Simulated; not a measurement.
System: LuSc$_{2}$N$_{3}$, space group P6/mmm (No. 191), 6 atoms in the cell.

```yaml
crystal:
  lattice:
    - [4.58951, 0.00000, 0.00000]
    - [-2.29476, 3.97463, 0.00000]
    - [0.00000, 0.00000, 4.29712]
  atoms:
    - { symbol: Lu, position: [0.00000, 0.00000, 0.50000] }
    - { symbol: Sc, position: [0.33333, 0.66667, 0.00000] }
    - { symbol: Sc, position: [0.66667, 0.33333, 0.00000] }
    - { symbol: N, position: [0.33333, 0.66667, 0.50000] }
    - { symbol: N, position: [0.66667, 0.33333, 0.50000] }
    - { symbol: N, position: [0.00000, 0.00000, 0.00000] }
```

DFT PBE, scalar-relativistic, plane waves, PAW, no spin polarisation, 12×12×10 k mesh, 420 eV cutoff.

What will the band structure and density of states look like? The path is Γ–M–K–Γ–A–L–H–A|L–M|H–K.

A metal: bands cross the Fermi level along this path. At K the nearest levels lie 0.18 eV below and 0.29 eV above the Fermi level. The density of states at the Fermi level is about 4.1 per eV and cell (mean within 0.25 eV), or 0.68 per atom. By projected weight, the states within 0.3 eV of the Fermi level are Sc 3d (50 %) and N 2p (35 %).

The structure is an invented one, so it need not be a known or stable phase. Spin-orbit coupling is left out, which matters for Lu.

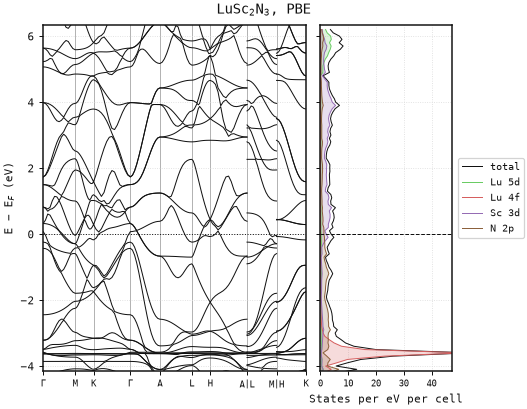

Band structure and density of states. Energies are counted from the Fermi level. The partial curves are projected on Löwdin-orthogonalised atomic shells.

The PBE single point behind this (6 atoms in its input) took 2.1 min (wall time) on one thread of Arm Neoverse V1, with a peak memory of 0.69 GiB. Launch command: `dft run input.yaml --threads 1 --pin off --max-ram 2560MiB --backend cpu --events-out ev --progress --plain --runs-dir out`. The host was shared, so the time is rough. The program was a development build.
